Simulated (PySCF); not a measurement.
## Electronic structure of C₃H₉FO₂Si₂ in real space

The calculation's input:

```
{"job": {"kind": "uv", "xc": "CAM-B3LYP", "basis": "def2-SVPD", "nstates": 8, "ntriplets": 3}, "charge": 0, "multiplicity": 1}
F     -0.541702     0.872484     1.896654
C     -1.127611     1.016357     0.648081
C     -2.120559    -0.128266     0.455537
Si    -1.017882    -1.509470    -0.266278
C      0.386672    -0.241161    -0.610315
O      1.447388    -0.559806     0.228713
Si     2.652583     0.432720     0.705969
O     -0.159818     1.038223    -0.329486
H     -1.591846     2.011496     0.658367
H     -2.593511    -0.352945     1.408142
H     -2.895764     0.190774    -0.239205
H     -0.574724    -2.494095     0.711269
H     -1.589744    -2.062867    -1.493810
H      0.757147    -0.159016    -1.639480
H      2.182645     1.554806     1.511418
H      3.415881    -0.550548     1.461604
H      3.363846     0.953341    -0.467629
```

Launched as:

```sh
OMP_NUM_THREADS=1 python probes_run.py task.json out
```

Geometry: GFN2-xTB.

Theory: PySCF 2.14.0, CAM-B3LYP/def2-SVPD, SCF density, gas phase.

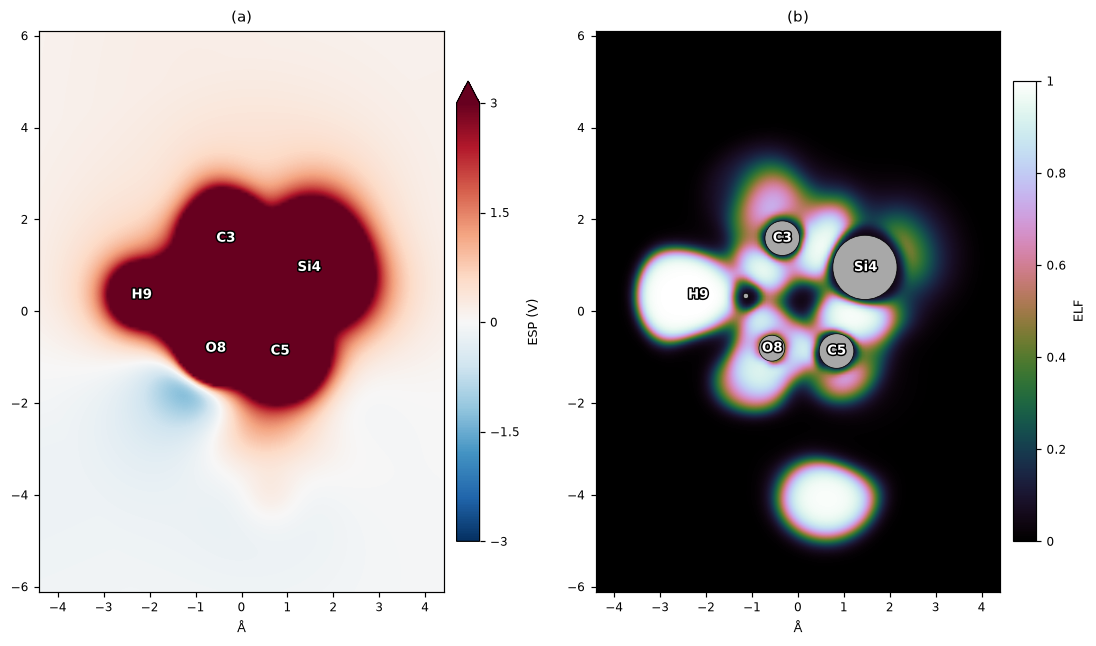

Figure 1. (a) electrostatic potential; (b) electron localisation function on the plane of atoms C3, Si4 and C5. Grey discs cover the atomic cores in the ELF map.

Read the bonding off the picture.

Answer.
- Atoms in the plane: C, Si, O and H.
- C–Si (1.91 Å): the ELF peaks at about 0.95 between the atoms; a shared electron pair.
- C–O (1.42 Å): the ELF peaks at about 0.90 between the atoms; a polar covalent bond.
- The ELF also peaks beside O8, away from the bonds: lone-pair regions.
- In this plane, outside the dense part of the molecule, the potential is most negative (−1.3 V) near O8.

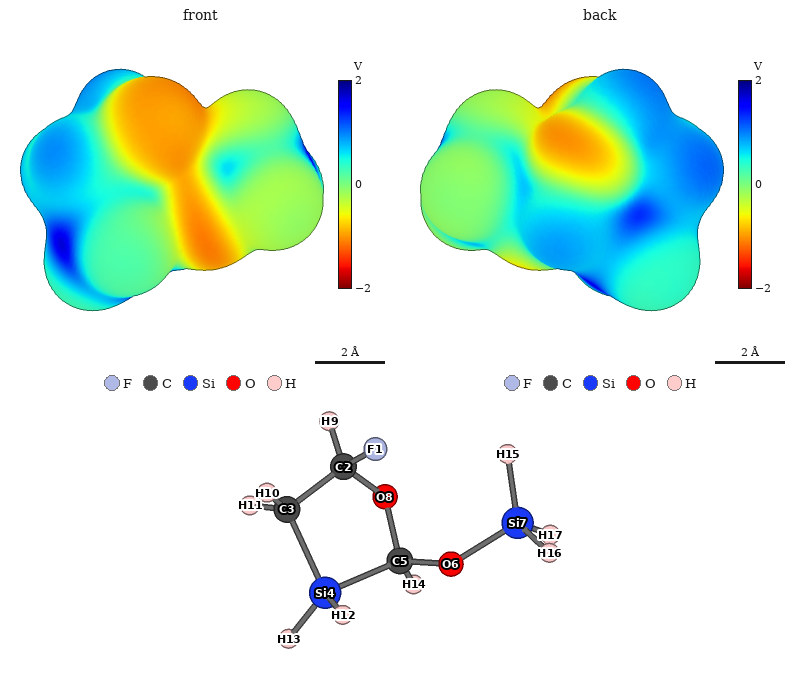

Figure 2. The molecular electrostatic potential painted on the density surface at 0.002 e/bohr³, seen from the front and from behind; the colour scale runs from red (negative) to blue (positive). The bare structure is drawn below in the same view.

Describe the electrostatic potential map.

Answer. The most negative region (about −1.1 V) lies over F1 and O6, the most positive (about +1.5 V) over Si4 and Si7.

What dipole moment does the calculation give?

Answer. Its dipole moment is 2.34 D.

Timing: the TDDFT CAM-B3LYP/def2-SVPD run behind this (17 atoms in its input) took 1.7 min (wall time) on one thread of Arm Neoverse V1, with a peak memory of 1.1 GiB. The host was shared with other jobs.
